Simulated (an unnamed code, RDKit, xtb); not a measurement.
**Isomers of C3H9AlSSi, a sample narrowed down**

A sample of isomers of C3H9AlSSi is drawn. Aim: find which of them has the lowest free energy at 298.15 K, then its properties. The sample is small against all isomers, and the most stable one of this formula need not be in it.

The funnel: GFN2-xTB relaxations, single points with a density functional, relaxations at r2SCAN-D4/def2-SVP, harmonic vibrations (at GFN2-xTB), and a last energy at a higher level. All values are calculated.

1 further run of the same task is left out (set aside as unsound or not needed).

### 1 Possible bonding patterns

Isomers were taken from a list of plausible structures; this is a sample, not all of them. That gives 5 candidates.

```tsv
label	SMILES	spin
c031	[AlH2][S][SiH2]C1CC1	singlet
c181	C#C[SiH2][S@+](C)[AlH3-]	singlet
c286	C/C=[CH]\[AlH][S][SiH3]	singlet
c611	[CH2]1C[SiH2]S[CH2][AlH]1	singlet
c678	C#CC[S@@+]([AlH3-])[SiH3]	singlet
```

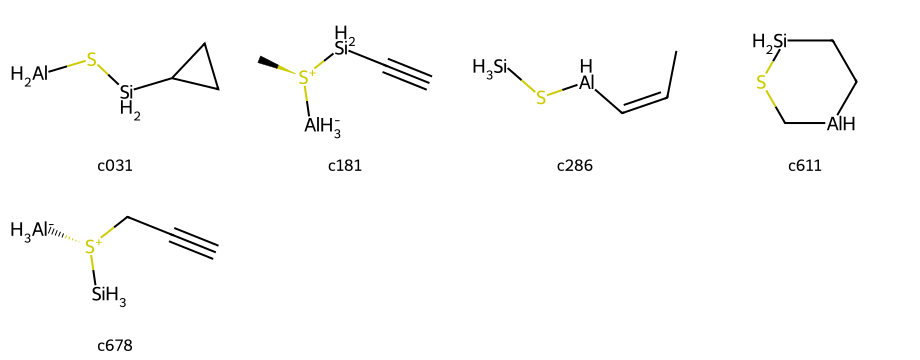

Structural formulas of the candidates.

Candidates are built by distance geometry, with a force field where one applies, in up to four conformers (letters a to d).

### 2 First filter: tight binding

All 11 starts are relaxed the same way. One of them, c286b (taken from a list of plausible isomers, embedded by distance geometry and UFF), in full:

Contents of start.xyz:

```xyz
15
c286b
C     -0.070477     1.136992    -1.503385
C      0.791265     0.062719    -0.883275
C      0.440557    -0.528753     0.301455
Al    -1.217494    -0.176333     1.344229
S     -1.554680    -1.237412     3.326448
Si    -0.444113     0.268734     4.438639
H     -1.036590     0.660713    -1.765143
H     -0.178362     1.996531    -0.882368
H      0.424173     1.414080    -2.472942
H      1.734639    -0.213684    -1.338571
H      1.094666    -1.240226     0.689407
H     -2.271414     0.947187     0.805045
H     -1.111951     1.577851     4.284055
H      0.924463     0.324403     3.909013
H     -0.418931    -0.112463     5.859147
```

Launch:

```console
xtb start.xyz --gfn 2 --opt
```

Log (excerpt; [...] marks lines left out):

```text
* xtb version 6.7.1
[...]
          :  # basis functions                  51          :
[...]
          :  # electrons                        34          :
[...]
          :  Hamiltonian                  GFN2-xTB          :
[...]
          :  net charge                          0          :
          :  unpaired electrons                  0          :
[...]
   *** convergence criteria satisfied after 15 iterations ***
[...]
   *** GEOMETRY OPTIMIZATION CONVERGED AFTER 42 ITERATIONS ***
[...]
   *** convergence criteria satisfied after 3 iterations ***
[...]
         ::                     SUMMARY                     ::
         :::::::::::::::::::::::::::::::::::::::::::::::::::::
         :: total energy             -17.074810257637 Eh    ::
         :: gradient norm              0.000625123007 Eh/a0 ::
         :: HOMO-LUMO gap              3.791680540332 eV    ::
         ::.................................................::
         :: SCC energy               -17.287757749720 Eh    ::
         :: -> isotropic ES            0.048043622964 Eh    ::
         :: -> anisotropic ES          0.004759840130 Eh    ::
         :: -> anisotropic XC          0.001416498712 Eh    ::
         :: -> dispersion             -0.010609085711 Eh    ::
         :: repulsion energy           0.212947492084 Eh    ::
         :: add. restraining           0.000000000000 Eh    ::
         :: total charge              -0.000000000000 e     ::
         :::::::::::::::::::::::::::::::::::::::::::::::::::::
[...]
        17        2.0000           -0.3774287             -10.2704 (HOMO)
        18                         -0.2380870              -6.4787 (LUMO)
[...]
     #   Z          covCN         q      C6AA      α(0)
     1   6 C        3.756    -0.112    22.689     6.792
     2   6 C        2.904    -0.008    28.228     8.712
     3   6 C        2.748    -0.160    32.129     9.281
     4  13 Al       2.612     0.351    94.486    19.863
     5  16 S        1.714    -0.420   159.629    21.267
     6  14 Si       3.664     0.493    97.566    18.931
     7   1 H        0.924     0.059     2.212     2.326
     8   1 H        0.924     0.051     2.313     2.378
     9   1 H        0.925     0.053     2.284     2.364
    10   1 H        0.925     0.028     2.620     2.531
    11   1 H        0.924     0.057     2.238     2.340
    12   1 H        0.882    -0.154     7.928     4.408
    13   1 H        0.919    -0.088     5.169     3.556
    14   1 H        0.919    -0.084     5.030     3.508
[...]
     #   Z sym  total        # sym  WBO       # sym  WBO       # sym  WBO
 ---------------------------------------------------------------------------
     1   6 C    3.995 --     2 C    1.043     8 H    0.967     9 H    0.966
                             7 H    0.956
     2   6 C    3.988 --     3 C    1.858     1 C    1.043    10 H    0.959
                             4 Al   0.114
     3   6 C    3.926 --     2 C    1.858     4 Al   1.008    11 H    0.905
     4  13 Al   3.437 --     5 S    1.147     3 C    1.008    12 H    0.873
                             6 Si   0.118     2 C    0.114
     5  16 S    2.241 --     4 Al   1.147     6 Si   0.892
     6  14 Si   3.682 --    15 H    0.897     5 S    0.892    13 H    0.888
                            14 H    0.880     4 Al   0.118
     7   1 H    0.996 --     1 C    0.956
     8   1 H    0.997 --     1 C    0.967
     9   1 H    0.997 --     1 C    0.966
[...]
molecular dipole:
                 x           y           z       tot (Debye)
 q only:        0.906       0.609      -0.129
   full:        1.120       0.768      -0.492       3.671
molecular quadrupole (traceless):
[...]
          | TOTAL ENERGY              -17.074810257637 Eh   |
          | GRADIENT NORM               0.000625123007 Eh/α |
          | HOMO-LUMO GAP               3.791680540332 eV   |
           -------------------------------------------------
[...]
```

### 3 The minima found

11 of the 11 relaxations converged. 11 distinct structures remain:

```tsv
label	start	SMILES after	spin	energy (kcal/mol)	note
c031a	drawn	[AlH2][S][SiH2]C1CC1	singlet	0.0	
c031d	drawn	[AlH2][S][SiH2]C1CC1	singlet	0.2	
c031b	drawn	[AlH2][S][SiH2]C1CC1	singlet	4.0	
c031c	drawn	[AlH2][S][SiH2]C1CC1	singlet	5.0	
c286b	drawn	C/C=[CH]\[AlH][S][SiH3]	singlet	13.1	
c286a	drawn	C/C=[CH]\[AlH][S][SiH3]	singlet	13.6	
c611a	drawn	[CH2]1[CH2][AlH]2[CH2][S]2[SiH2]1 ‡	singlet	32.0	bonds changed
c678a	drawn	C#CC[S@@+]([AlH3-])[SiH3]	singlet	39.6	
c678b	drawn	C#CC[S@@+]([AlH3-])[SiH3]	singlet	39.8	
c181a	drawn	C#C[SiH2][S@+](C)[AlH3-]	singlet	45.0	
c181b	drawn	C#C[SiH2][S@+](C)[AlH3-]	singlet	45.4
```

‡ marks the bonded skeleton alone, with all bonds drawn single: no Lewis structure was assigned that passes a check against the bond lengths.

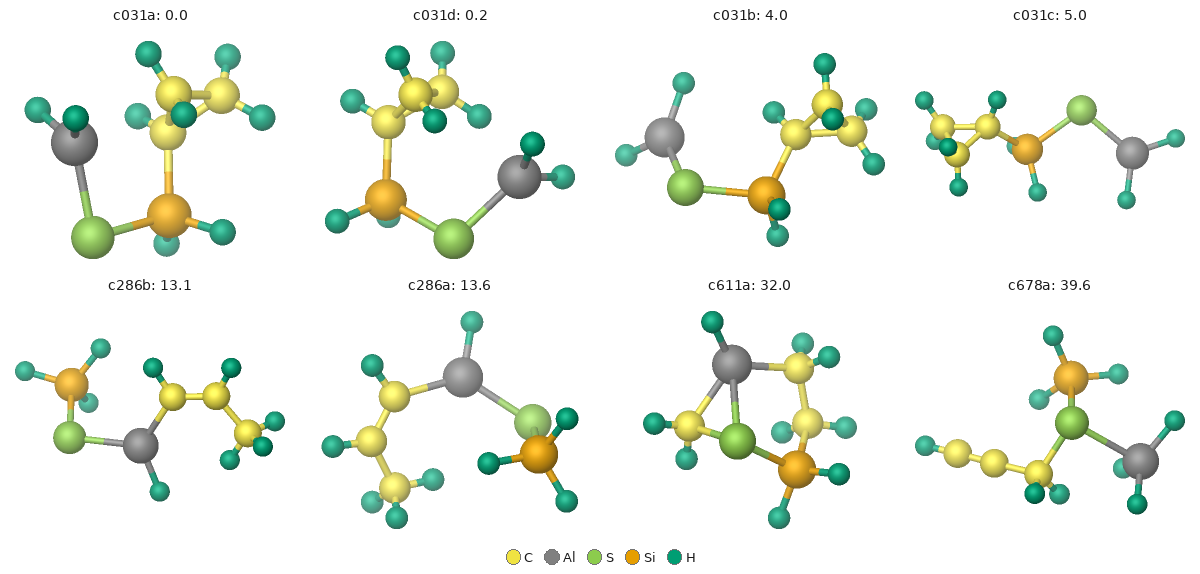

The 8 lowest minima that did not fall apart, with their GFN2-xTB energies in kcal/mol.

### 4 Screening with a density functional

A choice of the minima (the low ones first, few conformers of a pattern, up to a cap) and the lowest that fell apart get a single point at r2SCAN-D4/def2-SVP on the tight-binding geometry, and one at HF/STO-3G for comparison. The lowest singlets are also tried as triplets at the same geometry (label ending in t). Within 30 kcal/mol but not screened, among others: c031b, c031c. The first, c031a:

Contents of input.yaml:

```yaml
crystal:
  periodic: [false, false, false]
  atoms:
    - {symbol: C, position_ang: [-0.289605, 0.659375, 0.532702]}
    - {symbol: C, position_ang: [1.113514, 1.052470, 0.215101]}
    - {symbol: C, position_ang: [0.816589, -0.385383, 0.509182]}
    - {symbol: Al, position_ang: [-1.193590, -1.833509, 1.071132]}
    - {symbol: S, position_ang: [-2.676970, -1.266553, -0.478349]}
    - {symbol: Si, position_ang: [-1.637657, 0.577054, -0.800934]}
    - {symbol: H, position_ang: [-0.331600, -3.087726, 0.826171]}
    - {symbol: H, position_ang: [-1.440175, -1.362040, 2.519446]}
    - {symbol: H, position_ang: [-2.547319, 1.704821, -0.642205]}
    - {symbol: H, position_ang: [-1.001815, 0.571857, -2.117788]}
    - {symbol: H, position_ang: [-0.633031, 0.953483, 1.521212]}
    - {symbol: H, position_ang: [1.676560, 1.612275, 0.948152]}
    - {symbol: H, position_ang: [1.347985, 1.318319, -0.805372]}
    - {symbol: H, position_ang: [1.202705, -0.793935, 1.437679]}
    - {symbol: H, position_ang: [0.884232, -1.075276, -0.328108]}
basis:
  gaussian:
    orbitals: def2-SVP
hamiltonian:
  xc: {name: r2SCAN}
  dispersion: d4
scf:
  lower_state_search: off
```

Launch:

```console
dft run input.yaml --threads 4 --pin off --max-ram 7830MiB --events-out events.jsonl --progress --plain --runs-dir runs
```

Log (excerpt; [...] marks lines left out):

```text
Warning: RAYON_NUM_THREADS=4 ignored (pool sized by the plan → 4); use --threads N
Functional definition: r2SCAN
  name "r2SCAN"
[...]
1590 factors; their error is unknown
[...]
mean field -28554.04106895 eV, -1049.3416546595 hartree, gradient 5.9e-6 eV, S^2 0.000000; 0 other end points of the search recorded, 0 dependent functions left out
reference -28554.04108196 eV, -1049.3416551377 hartree; 35, 35 occupied and 106, 106 virtual orbitals, 1590 factors
Total energy: -28554.15580348 eV, -1049.3458710760 hartree
Checks for a lower state left out: stability, starts, cluster_reference, orbital_swaps, neighbouring_geometries, increment
```

Wall time 2 s (4 threads of Intel Xeon Platinum 8175M at 2.50GHz (Skylake/Cascade Lake), shared host); peak memory 0.21 GiB.

Relative energies in kcal/mol, each column from its lowest structure that stays in one piece:

```tsv
label	SMILES	spin	GFN2-xTB	HF/STO-3G	r2SCAN-D4/def2-SVP
c286a	C/C=[CH]\[AlH][S][SiH3]	singlet	13.6	0.0	0.0
c031a	[AlH2][S][SiH2]C1CC1	singlet	0.0	2.3	0.7
c286b	C/C=[CH]\[AlH][S][SiH3]	singlet	13.1	0.0	0.9
c031d	[AlH2][S][SiH2]C1CC1	singlet	0.2	4.9	7.2
c286at	C/C=[CH]\[AlH][S][SiH3]	triplet	–	–	82.8
c031at	[AlH2][S][SiH2]C1CC1	triplet	–	–	112.5
```

Measured from c286a, GFN2-xTB misplaces c031d by 21 kcal/mol against r2SCAN-D4/def2-SVP, so minima dropped on its energies alone could hide the lowest isomer.

### 5 Relaxing the best candidates

3 candidates are relaxed at r2SCAN-D4/def2-SVP (chosen among the lowest in one piece, one conformer a pattern, with other spins of them). The first, c286a:

Contents of input.yaml:

```yaml
crystal:
  periodic: [false, false, false]
  atoms:
    - {symbol: C, position_ang: [1.069173, -0.624100, -0.759903]}
    - {symbol: C, position_ang: [1.651777, -1.407774, 0.367356]}
    - {symbol: C, position_ang: [1.036615, -1.597993, 1.538160]}
    - {symbol: Al, position_ang: [-0.729339, -0.958486, 2.143132]}
    - {symbol: S, position_ang: [-1.813193, 0.884595, 1.623557]}
    - {symbol: Si, position_ang: [-0.377845, 2.452853, 1.963754]}
    - {symbol: H, position_ang: [1.715632, 0.213334, -1.020315]}
    - {symbol: H, position_ang: [0.081101, -0.248915, -0.484806]}
    - {symbol: H, position_ang: [0.974686, -1.253106, -1.644482]}
    - {symbol: H, position_ang: [2.633126, -1.833418, 0.164928]}
    - {symbol: H, position_ang: [1.572233, -2.217251, 2.264637]}
    - {symbol: H, position_ang: [-1.487094, -1.801291, 3.189089]}
    - {symbol: H, position_ang: [-0.499080, 2.873976, 3.354938]}
    - {symbol: H, position_ang: [0.978574, 1.975875, 1.692932]}
    - {symbol: H, position_ang: [-0.789421, 3.494622, 1.034983]}
basis:
  gaussian: {orbitals: def2-SVP}
hamiltonian: {xc: {name: r2SCAN}, dispersion: d4}
scf: {lower_state_search: off}
relax: {f_tol: 0.006}
```

Launch:

```console
dft run input.yaml --threads 4 --pin off --max-ram 7830MiB --events-out events.jsonl --progress --plain --runs-dir runs
```

Log:

```text
Warning: RAYON_NUM_THREADS=4 ignored (pool sized by the plan → 4); use --threads N
The last accepted step is kept in runs//last_step.txt (removed where the run ends without a failure and the disk answers)
[... 2 set-up lines as earlier in the session ...]
  parameter k0 = 0.174
  parameter k1 = 0.065
  parameter a1 = 4.9479
  exchange = r2scan_x(k0 = k0, k1 = k1, a1 = a1)
  correlation = r2scan_c
these checks for a lower state are left out or cut short: stability, starts, cluster_reference, orbital_swaps, neighbouring_geometries, increment
1590 factors; their error is unknown
mean field evaluation 1: about -28545.2713 eV, gradient 5.6e1 eV
mean field evaluation 2: about -28526.2195 eV, gradient 9.3e1 eV
mean field evaluation 4: about -28553.9700 eV, gradient 9.0e0 eV
mean field evaluation 8: about -28554.1809 eV, gradient 2.8e-1 eV
mean field evaluation 16: about -28554.0795 eV, gradient 3.8e-4 eV
mean field -28554.07953264 eV, -1049.3430681744 hartree, gradient 8.1e-6 eV, S^2 0.000000; 0 other end points of the search recorded, 0 dependent functions left out
the calculation of the forces begins
reference -28554.07954638 eV, -1049.3430686793 hartree; 35, 35 occupied and 106, 106 virtual orbitals, 1590 factors
relax step   1: F+E_penalty+E_count = -28554.18524233 eV  Δ(F+E_penalty+E_count) = +0.000e0 eV  max|allowed force component| = 7.998e-1 eV/Å  Δτ_max = 0.0000 Å  (19 SCF iters, accepted)
these checks for a lower state are left out or cut short: stability, starts, cluster_reference, orbital_swaps, neighbouring_geometries, increment
1590 factors; their error is unknown
mean field -28554.21354442 eV, -1049.3479930162 hartree, gradient 1.9e-6 eV, S^2 0.000000; 0 other end points of the search recorded, 0 dependent functions left out
the calculation of the forces begins
reference -28554.21355827 eV, -1049.3479935253 hartree; 35, 35 occupied and 106, 106 virtual orbitals, 1590 factors
relax step   2: F+E_penalty+E_count = -28554.32037874 eV  Δ(F+E_penalty+E_count) = -1.351e-1 eV  max|allowed force component| = 4.197e-1 eV/Å  Δτ_max = 0.1908 Å  (19 SCF iters, accepted)
these checks for a lower state are left out or cut short: stability, starts, cluster_reference, orbital_swaps, neighbouring_geometries, increment
1590 factors; their error is unknown
mean field evaluation 32: about -28554.3398 eV, gradient 1.6e-2 eV
mean field -28554.23729049 eV, -1049.3488656684 hartree, gradient 1.8e-6 eV, S^2 0.000000; 0 other end points of the search recorded, 0 dependent functions left out
the calculation of the forces begins
reference -28554.23730432 eV, -1049.3488661767 hartree; 35, 35 occupied and 106, 106 virtual orbitals, 1590 factors
relax step   3: F+E_penalty+E_count = -28554.34506380 eV  Δ(F+E_penalty+E_count) = -2.469e-2 eV  max|allowed force component| = 1.666e-1 eV/Å  Δτ_max = 0.0923 Å  (21 SCF iters, accepted)
[... from here on, the SCF cycles and remarks between the steps are left out ...]
relax step   4: F+E_penalty+E_count = -28554.35250680 eV  Δ(F+E_penalty+E_count) = -7.443e-3 eV  max|allowed force component| = 8.390e-2 eV/Å  Δτ_max = 0.0651 Å  (21 SCF iters, accepted)
relax step   5: F+E_penalty+E_count = -28554.36327641 eV  Δ(F+E_penalty+E_count) = -1.077e-2 eV  max|allowed force component| = 9.256e-2 eV/Å  Δτ_max = 0.0798 Å  (20 SCF iters, accepted)
relax step   6: F+E_penalty+E_count = -28554.37168287 eV  Δ(F+E_penalty+E_count) = -8.406e-3 eV  max|allowed force component| = 2.222e-1 eV/Å  Δτ_max = 0.1861 Å  (18 SCF iters, accepted)
relax step   7: F+E_penalty+E_count = -28554.37910256 eV  Δ(F+E_penalty+E_count) = -7.420e-3 eV  max|allowed force component| = 1.649e-1 eV/Å  Δτ_max = 0.0584 Å  (21 SCF iters, accepted)
relax step   8: F+E_penalty+E_count = -28554.38660010 eV  Δ(F+E_penalty+E_count) = -7.498e-3 eV  max|allowed force component| = 1.259e-1 eV/Å  Δτ_max = 0.0832 Å  (20 SCF iters, accepted)
relax step   9: F+E_penalty+E_count = -28554.39246727 eV  Δ(F+E_penalty+E_count) = -5.867e-3 eV  max|allowed force component| = 1.301e-1 eV/Å  Δτ_max = 0.1951 Å  (18 SCF iters, accepted)
relax step  10: F+E_penalty+E_count = -28554.39636117 eV  Δ(F+E_penalty+E_count) = -3.894e-3 eV  max|allowed force component| = 1.755e-1 eV/Å  Δτ_max = 0.0602 Å  (20 SCF iters, accepted)
relax step  11: F+E_penalty+E_count = -28554.40389468 eV  Δ(F+E_penalty+E_count) = -7.534e-3 eV  max|allowed force component| = 1.278e-1 eV/Å  Δτ_max = 0.1761 Å  (20 SCF iters, accepted)
relax step  12: F+E_penalty+E_count = -28554.40668006 eV  Δ(F+E_penalty+E_count) = -2.785e-3 eV  max|allowed force component| = 1.862e-1 eV/Å  Δτ_max = 0.1955 Å  (20 SCF iters, accepted)
relax step  13: F+E_penalty+E_count = -28554.41332136 eV  Δ(F+E_penalty+E_count) = -6.641e-3 eV  max|allowed force component| = 1.005e-1 eV/Å  Δτ_max = 0.0375 Å  (21 SCF iters, accepted)
relax step  14: F+E_penalty+E_count = -28554.41812948 eV  Δ(F+E_penalty+E_count) = -4.808e-3 eV  max|allowed force component| = 1.647e-1 eV/Å  Δτ_max = 0.1396 Å  (20 SCF iters, accepted)
relax step  15: F+E_penalty+E_count = -28554.42285007 eV  Δ(F+E_penalty+E_count) = -4.721e-3 eV  max|allowed force component| = 7.464e-2 eV/Å  Δτ_max = 0.0571 Å  (20 SCF iters, accepted)
relax step  16: F+E_penalty+E_count = -28554.42400085 eV  Δ(F+E_penalty+E_count) = -1.151e-3 eV  max|allowed force component| = 1.981e-1 eV/Å  Δτ_max = 0.1955 Å  (19 SCF iters, accepted)
relax step  17: F+E_penalty+E_count = -28554.42719645 eV  Δ(F+E_penalty+E_count) = -3.196e-3 eV  max|allowed force component| = 9.451e-2 eV/Å  Δτ_max = 0.0540 Å  (21 SCF iters, accepted)
relax step  18: F+E_penalty+E_count = -28554.42467139 eV  Δ(F+E_penalty+E_count) = +2.525e-3 eV  max|allowed force component| = 1.605e-1 eV/Å  Δτ_max = 0.0349 Å  (21 SCF iters, rejected (line search))
relax step  19: F+E_penalty+E_count = -28554.42792855 eV  Δ(F+E_penalty+E_count) = -7.321e-4 eV  max|allowed force component| = 2.979e-2 eV/Å  Δτ_max = 0.0168 Å  (21 SCF iters, accepted)
relax step  20: F+E_penalty+E_count = -28554.42847801 eV  Δ(F+E_penalty+E_count) = -5.495e-4 eV  max|allowed force component| = 1.916e-2 eV/Å  Δτ_max = 0.0366 Å  (21 SCF iters, accepted)
relax step  21: F+E_penalty+E_count = -28554.42862656 eV  Δ(F+E_penalty+E_count) = -1.486e-4 eV  max|allowed force component| = 1.554e-2 eV/Å  Δτ_max = 0.0231 Å  (21 SCF iters, accepted)
relax step  22: F+E_penalty+E_count = -28554.42868244 eV  Δ(F+E_penalty+E_count) = -5.587e-5 eV  max|allowed force component| = 1.185e-2 eV/Å  Δτ_max = 0.0129 Å  (13 SCF iters, accepted)
relax step  23: F+E_penalty+E_count = -28554.42870413 eV  Δ(F+E_penalty+E_count) = -2.170e-5 eV  max|allowed force component| = 6.321e-3 eV/Å  Δτ_max = 0.0078 Å  (13 SCF iters, accepted)
these checks for a lower state are left out or cut short: stability, starts, cluster_reference, orbital_swaps, neighbouring_geometries, increment
1590 factors; their error is unknown
mean field -28554.31799670 eV, -1049.3518315669 hartree, gradient 1.6e-6 eV, S^2 0.000000; 0 other end points of the search recorded, 0 dependent functions left out
the calculation of the forces begins
reference -28554.31801019 eV, -1049.3518320624 hartree; 35, 35 occupied and 106, 106 virtual orbitals, 1590 factors
relax step  24: F+E_penalty+E_count = -28554.42871090 eV  Δ(F+E_penalty+E_count) = -6.767e-6 eV  max|allowed force component| = 2.459e-3 eV/Å  Δτ_max = 0.0025 Å  (13 SCF iters, accepted)
Total energy: -28554.42872439 eV, -1049.3559007342 hartree
Atom 0 at     0.938281    -0.320784    -0.606869 Å, force    -0.000504     0.000255     0.000057 eV/Å
Atom 1 at     1.548316    -1.198558     0.437097 Å, force     0.000102    -0.001132     0.000472 eV/Å
Atom 2 at     0.976680    -1.588407     1.597894 Å, force    -0.000767     0.000725     0.000087 eV/Å
Atom 3 at    -0.803340    -1.191123     2.264891 Å, force    -0.000095     0.000454    -0.001121 eV/Å
Atom 4 at    -1.747931     0.797915     2.276284 Å, force     0.000352    -0.001163     0.001020 eV/Å
Atom 5 at    -0.186770     2.198206     1.789466 Å, force    -0.002206    -0.001457    -0.000393 eV/Å
Atom 6 at     1.549154     0.584728    -0.769575 Å, force    -0.000774    -0.000126    -0.000050 eV/Å
Atom 7 at    -0.085564    -0.003788    -0.348872 Å, force     0.000392     0.000188     0.000183 eV/Å
Atom 8 at     0.899310    -0.839901    -1.580523 Å, force    -0.000067    -0.000364     0.001348 eV/Å
Atom 9 at     2.562650    -1.554936     0.193400 Å, force     0.000460     0.000499    -0.000360 eV/Å
Atom 10 at     1.590706    -2.270851     2.209122 Å, force     0.000263     0.000430    -0.000052 eV/Å
Atom 11 at    -1.726325    -2.301438     2.914507 Å, force    -0.000096     0.000298    -0.000617 eV/Å
Atom 12 at    -0.382918     3.396661     2.653979 Å, force     0.000056     0.000825     0.000749 eV/Å
Atom 13 at     1.167549     1.622410     2.035610 Å, force     0.002459    -0.000663     0.000482 eV/Å
Atom 14 at    -0.282853     2.622786     0.361548 Å, force     0.000426     0.001231    -0.001805 eV/Å
Dipole moment:     0.445970    -0.060179    -0.270090 e Å
Checks for a lower state left out: stability, starts, cluster_reference, orbital_swaps, neighbouring_geometries, increment
```

Wall time 59 s (4 threads of Intel Xeon Platinum 8175M at 2.50GHz (Skylake/Cascade Lake), shared host); peak memory 0.22 GiB.

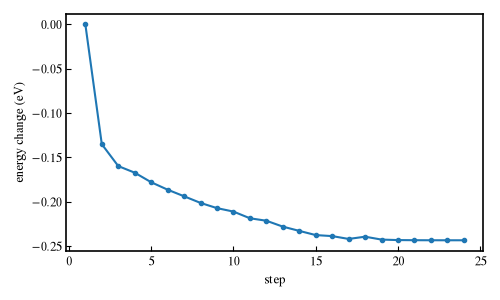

Energy along the run, all evaluated steps.

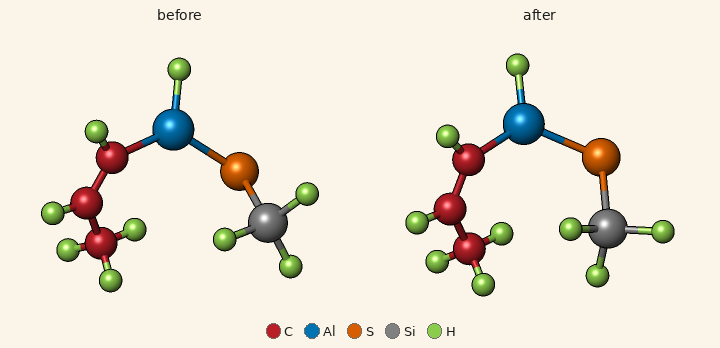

Before and after, at one scale.

After the run. Bond lengths: C1–C2 1.494 Å, C2–C3 1.351 Å, C3–Al4 1.942 Å, Al4–S5 2.202 Å, S5–Si6 2.153 Å, C1–H7 1.104 Å, C1–H8 1.102 Å, C1–H9 1.104 Å, C2–H10 1.102 Å, C3–H11 1.103 Å, Al4–H12 1.583 Å, Si6–H13 1.491 Å, Si6–H14 1.492 Å, Si6–H15 1.493 Å. Some angles: C1–C2–C3 126.7°, C2–C3–Al4 128.6°, C3–Al4–S5 125.4°, Al4–S5–Si6 106.0°, C1–C2–H10 114.3°, C3–C2–H10 119.1°, C2–C1–H7 111.0°, C2–C1–H8 112.6°, C2–C1–H9 110.8°, C2–C3–H11 114.8°.

### 6 The relaxed candidates

```tsv
label	spin	r2SCAN-D4/def2-SVP (kcal/mol)	r2SCAN-D4/def2-SVP, relaxed (kcal/mol)	time
c286a	singlet	0.0	0.0	59 s
c031a	singlet	0.7	3.9	31 s
c286at	triplet	82.8	50.0	3.8 min
```

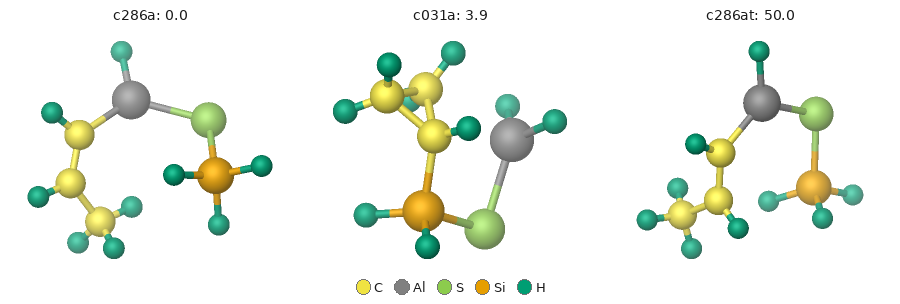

The relaxed structures, with energies at r2SCAN-D4/def2-SVP in kcal/mol.

[end of part 1 of 2]
